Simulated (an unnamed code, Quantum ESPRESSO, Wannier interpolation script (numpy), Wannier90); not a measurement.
# 1 ML Cr on Nb(001), 1 substrate layers: anisotropy of the anomalous Hall effect

The moments of 1 ML Cr on Nb(001), 1 substrate layers are set along different axes. Does the Hall vector follow them, and does its size change?

Program: the unnamed code. Level of theory: PBE, plane waves, spinors with spin–orbit coupling; Wannier interpolation. Results are calculated unless marked as measured.

### 1. The structure

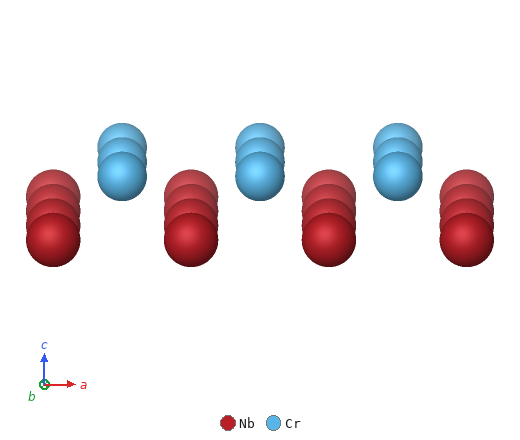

The cell as given, nearly edge on (niobium red, chromium blue). 3×3×1 cells are drawn. Some periodic images of atoms are drawn too.

The cell holds 2 atoms: 1 Nb and 1 Cr. Cell: a = 3.328 Å, b = 3.328 Å, c = 15.366 Å, α = 90.0°, β = 90.0°, γ = 90.0°. pseudomorphic film on a typed substrate lattice, hard-sphere layer spacings, unrelaxed, 14 A of vacuum. Vacuum lies along c.

 

### 2. The state with spin–orbit coupling, the unnamed code

Anomalous and spin Hall currents need spin–orbit coupling here, so the states are spinors from the start. The run fixes the density and the energy scale for the windows of the Wannier step. With the coupling on, the direction of the moments lowers the symmetry and decides which components may be finite. A path through the zone is solved too, as a test for the model.

Starting order: parallel moments, majority spin along (0.00, 0.00, 1.00).

Contents of input.yaml:

```yaml
crystal:
  lattice:
    - [3.3279, 0.0, 0.0]
    - [0.0, 3.3279, 0.0]
    - [0.0, 0.0, 15.366202]
  atoms:
    - { symbol: Nb, position: [0.0, 0.0, 0.455545] }
    - { symbol: Cr, position: [0.5, 0.5, 0.544455], spin: 2.5, spin_axis: [0.0, 0.0, 1.0] }
kpoints:
  mp_grid: { grid: [6, 6, 1] }
  band_path:
    path: [[0.0, 0.0, 0.0], [0.0, 0.5, 0.0], [0.5, 0.5, 0.0], [0.0, 0.0, 0.0]]
    npoints: 15
scf:
  occupations: { method: fermi_dirac, width: 0.05 }
  n_extra_bands: 27
  max_iter: 120
hamiltonian:
  xc: pbe
  pseudopotentials: { kind: nc_fr }
magnetization:
  noncollinear: true
  spin_orbit: true
basis:
  ecutwfc: 1020.0
output:
  write_bands: true
  eigenvalues: true
checkpoint:
  write: ck
```

Launch:

```
> dft run input.yaml --threads 2 --pin off --max-ram 6144MiB --backend cpu --events-out ev --progress --plain --runs-dir out
```

Numbers of over 12 decimals in the logs are rounded to 6 here.

Output:

```text
Warning: basis.ecutwfc = 1020 eV is below the records' recommended 1278.935154 eV, and the density's cutoff is lower with it unless basis.ecutrho_ratio is high enough to keep the records' density cutoff: compare with a run at a higher cutoff
scf.n_extra_bands = 27 over 27 filled bands (N_el = 27.0): the run solves 54 bands
Engine: dft, aarch64-unknown-linux-gnu
Pseudopotentials: kind: nc_fr
[...]
k-point 0: bands = [... 23 lower, -0.5900, -0.5538, -0.1718, -0.0445, 0.9348, 0.9843, 1.0729, 1.0804, ... 23 higher]
  k-point 1: bands = [... 23 lower, -0.7901, -0.6103, -0.2423, 0.3383, 0.6232, 0.8786, 0.9330, 1.1371, ... 23 higher]
  k-point 2: bands = [... 23 lower, -0.8515, -0.6305, -0.4235, 0.1348, 0.4743, 0.8454, 1.3703, 1.5421, ... 23 higher]
  k-point 9: bands = [... 23 lower, -0.4320, 0.1300, 0.3385, 0.4580, 0.4634, 1.6031, 1.6718, 2.1094, ... 23 higher]
[key lines of the parts left out:]
SCF converged after 16 iterations
Magnetization: |M| = 1.1926 μB,  M = (-0.0000, -0.0000, +1.1926) μB
Free energy (F): -4112.726530 eV
Fermi energy:    0.363451 eV
```

Elapsed: 2.2 min, on 2 threads of Arm Neoverse V2, shared host; peak memory 1.9 GiB.

Numbers from this step:

- Fermi energy: 0.3635 eV
- magnetization: 1.193 μB

The run ends ferrimagnetic, in the typed pattern.

The cutoff lies under the one recommended for these potentials, to save time; total energies need not be converged at it.

### 3. Overlaps and projections

The dense sums are done on a tight-binding model made from this coarse mesh. The frozen window covers the Fermi energy, where the model has to be best; the outer window reaches high to give the trial orbitals states to project on.

Trial orbitals: Nb 5s, Nb 5p, Nb 4d, Cr 4s, Cr 4p and Cr 3d (36 spinor functions). The windows are counted from the Fermi energy of the run before: outer to 38.0 eV above it, frozen to 3.0 eV.

input.yaml, the sections that differ from step 2:

```yaml
kpoints:
  mp_grid: { grid: [6, 6, 1] }
checkpoint:
  read: ck
  post_process_only: true
output:
  wannier:
    kmesh: [4, 4, 1]
    projections:
      - { species: Nb, l: s, shell: 5 }
      - { species: Nb, l: p, shell: 5 }
      - { species: Nb, l: d, shell: 4 }
      - { species: Cr, l: s, shell: 4 }
      - { species: Cr, l: p, shell: 4 }
      - { species: Cr, l: d, shell: 3 }
    seedname: w
    disentanglement:
      window: [-4.45, 38.36]
      frozen_window: [-4.45, 3.36]
      conv_tol: 1.0e-07
      mix: 1.0
    minimise: true
    conv_tol: 1.0e-05
    max_iter: 1500
    write_tb: true
    ahc: { kmesh: [16, 16, 1], sigma_tolerance_s_per_cm: 10.0 }
# crystal, scf, hamiltonian, magnetization, basis: as in step 2
```

Output:

```text
[...]
Nb: the file doesn't list 5p, so it is added from the neutral free atom
Cr: the file doesn't list 4p, so it is added from the neutral free atom
[...]
Crystal: 2 atoms, lattice volume = 170.179 Å³
Basis set: ecut = 1020 eV, 12657 PW (Γ)
Bands: 54, of which v1, the nominal top of the filled ones, is band 27 counted from 1 (26 counted from 0)
Symmetry: 4 space group operations + 4 with time reversal
[...]
WARN: <dir> 214 periodic images of 206 elements of H(R) lie 4.88e-4 to 1.95e-3 Å beyond their element's nearest image, near the 9.77e-4 Å window within which an element is shared among its images; whether they share it moves the interpolated H(k) by 2.0e-2 eV (Frobenius norm, root mean square over the Brillouin zone); at the model's own mesh points H(k) does not change
[key lines of the parts left out:]
Magnetization: |M| = 1.1926 μB,  M = (-0.0000, -0.0000, +1.1926) μB
Free energy (F): -4112.726530 eV
Fermi energy:    0.363451 eV
```

Run time: 9.8 min. Hardware: 2 threads; peak memory 3.4 GiB; 19 min of CPU time.

Read from the output:

| Quantity | Value |
| --- | --- |
| gauge-invariant spread | 33.80 Å² |
| total spread | 40.03 Å² |
| line searches of the spread | 78 |
| subspace iterations | 1928 |
| mean miss of frozen states between mesh points | 0.01329 eV |

The run warns that some states missed the solver's threshold; the test on the path below shows whether that reached the model.

### 4. Interpolation on dense meshes

The Berry curvature peaks sharply where spin–orbit coupling splits states near the Fermi energy, so the sum is repeated on finer meshes, and a temperature smooths the occupation step.

A script picks the subspace from the projections, lowers the spread by a short descent, and takes spin and orbital operators from the orthonormalised projections. Pairs of states closer than 0.02 eV are damped in the spin and orbital sums (the key broadening serves the optics alone). Meshes are rounded to multiples of the Wannier mesh, and the results are averaged over the point group, which imposes its zeros and equalities. The tops of the windows are set anew from the energies on the Wannier mesh. The cell holds 15.4 Å along the normal, vacuum included. Logs give S/cm of that cell; tables and results give the sheet's conductance, and components with a current or field along the normal have no meaning. The axis is that of the majority spin, which the programs print as a positive magnetization.

Contents of berry.in:

```
seed = w
model = projections
fermi_energy = 0.36345
temperature = 300
threads = 2
electrons = 11
moments = -0.000 0.000 -1.040  -0.000 0.000 2.629
meshes = 48 48 1  104 104 1  156 156 1
reduce_mesh = true
outer_window = -4.45 38.01
frozen_window = -4.45 3.36
subspace_iterations = 15
spread_steps = 150
start = atomic
broadening = 0.1
plane = -0.5 -0.5 -0.0  1 0 0  0 1 0
plane_points = 61
node_window = 0.2
node_mesh = 14
tight_binding_limit = true
bands_file = bands.tsv
path = 0 0 0  0 0.5 0  0.5 0.5 0  0 0 0
check_window = 1.5
```

Launch:

```
> python berry.py berry.in
```

Output:

```text
Wannier interpolation of Berry-phase quantities

 bands 230, functions 36, k-points 16 (4 4 1), neighbours 6
 states in the outer window: 190 to 213; frozen: 20 to 23
 subspace: Omega_I = 35.0233 A^2 after 15 iterations; least singular value of the projections 7.94e-02; spread descent 41 steps; share on the trial orbitals 0.9461
 total spread 48.7849 A^2
   n      centre (A)                     spread (A^2)
   1    0.0000    0.0000    7.7556     1.3684
   2    0.0000    0.0000    7.7908     1.3526
   3    0.0000    0.0000    5.5376     1.7940
   4    0.0000    0.0000    5.5954     1.8200
   5    0.0000    0.0000    6.3886     2.0836
   6    0.0000    0.0000    6.3752     2.0655
[...]
sums are averaged over 8 operations of the point group (4 with time reversal)
 Fermi level of the model for 11 electrons at 300 K: 0.3407 eV (-23 meV from the typed one)

 bands on the path within 1.5 eV of the Fermi level: miss against the run's own, r.m.s. 23.9 meV, largest 125 meV (935 levels)
 model ready after 8 s

 anomalous Hall conductivity at the Fermi level (S/cm)
   mesh            T = 0: yz          zx          xy    |  T: yz          zx          xy       seconds   points summed
   48   48    1          0.0         0.0       -78.3  |         0.0         0.0      -382.2       2.9      2304
  104  104    1          0.0         0.0      -106.1  |         0.0         0.0      -349.7       2.0      1680
  156  156    1          0.0         0.0      -111.6  |         0.0         0.0      -239.0       4.3      3360
 mesh 48 48 1: spin Hall z:xy x:yz y:zx     104.3      -2.8      10.2; orbital     568.8      76.0     287.9; Nernst   0.000   0.000   1.985
 mesh 104 104 1: spin Hall z:xy x:yz y:zx      83.4      -2.8      10.2; orbital     564.2      76.0     282.2; Nernst   0.000   0.000   0.873
 mesh 156 156 1: spin Hall z:xy x:yz y:zx      65.2      -2.8       9.8; orbital     556.8      76.0     276.7; Nernst   0.000   0.000   0.551
 without the off-diagonal position elements, mesh 104 104 1, at T:         0.0         0.0      -349.5
 largest part removed by the averaging on the shifted mesh 48 48 1 (noise of model and mesh): ahc 0, shc 3, ohc 26

 at the Fermi level, T = 300 K: states below 11.000, density of states 3.024 /eV a cell
 anomalous Nernst conductivity yz zx xy (A/(m K)):     0.000     0.000     0.551
 plasma energies xx yy zz (eV):    2.295    2.295    0.000
 spin moment of the model (muB):    0.000    0.000    1.175
 orbital moment about the atoms (muB):   0.0000   0.0000   0.0291
 spin Hall conductivity ((hbar/e) S/cm); rows current, columns field
   x         0.0        0.0        0.0
             0.0        0.0       -2.8
             0.0       -9.8        0.0
   y         0.0        0.0        2.8
             0.0        0.0        0.0
             9.8        0.0        0.0
   z         0.0       65.2        0.0
           -65.2        0.0        0.0
             0.0        0.0        0.0
 orbital (atom-centred) Hall conductivity ((hbar/e) S/cm); rows current, columns field
   x         0.0        0.0        0.0
             0.0        0.0       76.0
             0.0     -276.7        0.0
   y         0.0        0.0      -76.0
             0.0        0.0        0.0
           276.7        0.0        0.0
   z         0.0      556.8        0.0
          -556.8        0.0        0.0
             0.0        0.0        0.0
 Berry curvature dipole D_ab:   0.0000   0.0003   0.0000  -0.0003   0.0000   0.0000   0.0000   0.0000   0.0000

[...]
curvature map on 61 x 61 points: largest |Omega| x y z (A^2)        2.6        2.6      689.2

 touching points of neighbouring bands within 0.2 eV: 0 found (0 s; the search isn't exhaustive)
    k (fractional)              lower band  E-EF (eV)  Chern number

 done after 21 s
```

The job ended after 22 s (2 threads; peak memory 0.42 GiB; 33 s of CPU time).

Counting electrons on the dense mesh moves the Fermi energy by -23 meV from the typed one; the mesh and smearing of the self-consistent run and the miss of the model all enter. All sums of the script use the moved value.

The model follows the run's bands within 1.5 eV of the Fermi energy to 24 meV r.m.s. and 125 meV at worst, inside the 50 and 400 meV that were set as limits.

On the meshes from coarse to fine the Hall conductance at 300 K reads -1.516, -1.387 and -0.948 e²/h. The last step changes it by about 46 %, so the sum is not converged.

On the meshes from coarse to fine the spin Hall component z:xy at 300 K reads 0.414, 0.331 and 0.259 (hbar/e) e²/h. The last step changes it by about 28 %, so the sum is not converged.

T = 300 K, mesh [156, 156, 1]. Anomalous Hall conductivity, xy against shift of the Fermi energy, zero at the neutral filling:

```csv
shift of the Fermi energy (eV),"anomalous Hall conductivity, xy (e²/h)"
-1.50,-0.087
-1.25,0.051
-1.00,-0.272
-0.75,0.555
-0.50,0.036
-0.25,-0.033
0.00,-0.948
0.25,0.537
0.50,0.125
0.75,0.094
1.00,0.808
1.25,1.05
1.50,0.03
```

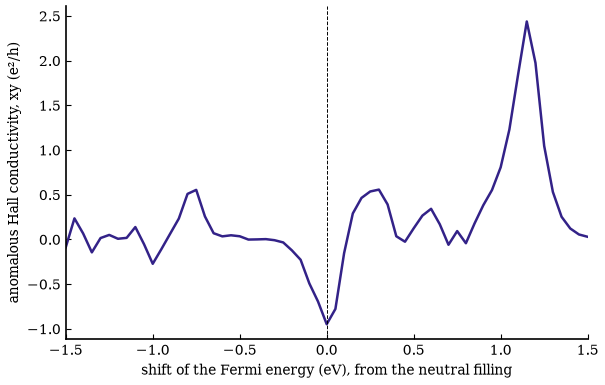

Anomalous Hall conductivity, xy, plotted against shift of the Fermi energy.

T = 300 K, mesh [156, 156, 1]. Table of spin Hall conductivity, z:xy by shift of the Fermi energy, zero at the neutral filling:

```csv
shift of the Fermi energy (eV),"spin Hall conductivity, z:xy ((hbar/e) e²/h)"
-1.50,-0.094
-1.25,-0.278
-1.00,0.017
-0.75,-0.186
-0.50,0.054
-0.25,0.058
0.00,0.259
0.25,0.225
0.50,0.247
0.75,1.23
1.00,-0.141
1.25,-0.172
1.50,0.188
```

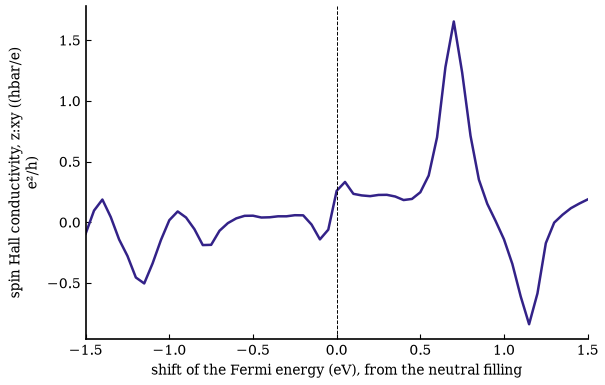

Spin Hall conductivity, z:xy against shift of the Fermi energy.

### 5. Self-consistent run, the unnamed code

The moments are set along another axis, and the chain is run anew.

Starting order: parallel moments, majority spin along (1.00, 0.00, 0.00).

input.yaml, the sections that differ from step 3:

```yaml
crystal:
  lattice:
    - [3.3279, 0.0, 0.0]
    - [0.0, 3.3279, 0.0]
    - [0.0, 0.0, 15.366202]
  atoms:
    - { symbol: Nb, position: [0.0, 0.0, 0.455545] }
    - { symbol: Cr, position: [0.5, 0.5, 0.544455], spin: 2.5, spin_axis: [1.0, 0.0, 0.0] }
kpoints:
  mp_grid: { grid: [6, 6, 1] }
  band_path:
    path: [[0.0, 0.0, 0.0], [0.0, 0.5, 0.0], [0.5, 0.5, 0.0], [0.0, 0.0, 0.0]]
    npoints: 15
output:
  write_bands: true
  eigenvalues: true
checkpoint:
  write: ck
# scf, hamiltonian, magnetization, basis: as in step 3
```

Launch:

```
> dft run input.yaml --threads 2 --pin off --max-ram 6144MiB --backend cpu --events-out ev --progress --plain --runs-dir out
```

Output:

```text
[...]
Crystal: 2 atoms, lattice volume = 170.179 Å³
Basis set: ecut = 1020 eV, 12657 PW (Γ)
Bands: 54, of which v1, the nominal top of the filled ones, is band 27 counted from 1 (26 counted from 0)
Symmetry: 2 space group operations + 2 with time reversal
[...]
k-points: 24 of 36
[...]
k-point 0: bands = [... 23 lower, -0.5762, -0.5615, -0.1700, -0.0453, 0.9416, 0.9803, 1.0277, 1.1264, ... 23 higher]
  k-point 1: bands = [... 23 lower, -0.8034, -0.5950, -0.2699, 0.3612, 0.5942, 0.9078, 0.9463, 1.1673, ... 23 higher]
  k-point 2: bands = [... 23 lower, -0.8418, -0.6362, -0.4403, 0.1211, 0.4871, 0.8620, 1.3904, 1.5395, ... 23 higher]
  k-point 23: bands = [... 23 lower, -0.7493, -0.3852, -0.0035, 0.1404, 0.5972, 0.7997, 1.1783, 1.7588, ... 23 higher]
[key lines of the parts left out:]
SCF converged after 19 iterations
Magnetization: |M| = 1.1912 μB,  M = (+1.1912, +0.0000, -0.0000) μB
Free energy (F): -4112.726413 eV
Fermi energy:    0.363667 eV
```

Elapsed: 4 min, on 2 threads; peak memory 1.9 GiB.

Read from the output:

```yaml
fermi_energy: 0.3637 eV
magnetization: 1.191 μB
```

The run ends ferrimagnetic, in the typed pattern.

(Continued in part 2 of 2.)

[Logs and program files are shortened in this print: banners, set-up blocks, solver, clock and traceback lines can be left out without a mark of their own.]

[Logs are printed without paths, hosts, clocks, repeated set-up lines and the standing remarks that a program may print on its own settings, such as how far it seeks lower states.]

[Hosts, paths, dates, database ids (printed as entryN), source tags and the programs' standing remarks are cut or masked in the printed files.]

[Where a cell is said to come from a database of computed structures, the database is the Materials Project.]

[Lattice constants of own cells that a recipe calls measured were typed without a cited source.]

[This study's Quantum ESPRESSO runs used version 7.5.]
